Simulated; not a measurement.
# How the atoms of HfO₂ vibrate

HfO₂ (space group Pca2₁, No. 29); a = 5.229 Å, b = 5.018 Å and c = 5.042 Å. Drawn is one of the zone-centre modes. The arrows give direction and relative size of each atom's displacement. Modes computed with PBEsol by linear response (a plane-wave cutoff of 420 eV and 6 × 6 × 6 k-points), at the computed lattice constants.

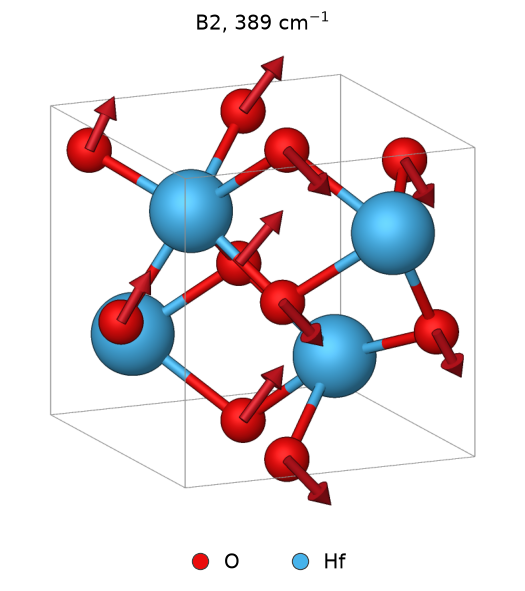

The B2 mode at 389 cm⁻¹: O has 93 % of the kinetic energy. It absorbs infrared light. For polar vibrations these are the transverse frequencies; the longitudinal partner, which the crystal's own electric field lifts, lies higher.

The run (DFPT phonons, PBEsol, HfO2, 12 atoms, k-mesh 6×6×6, cutoff 420 eV) took 9 min on 8 threads of Arm Neoverse V2, shared host.
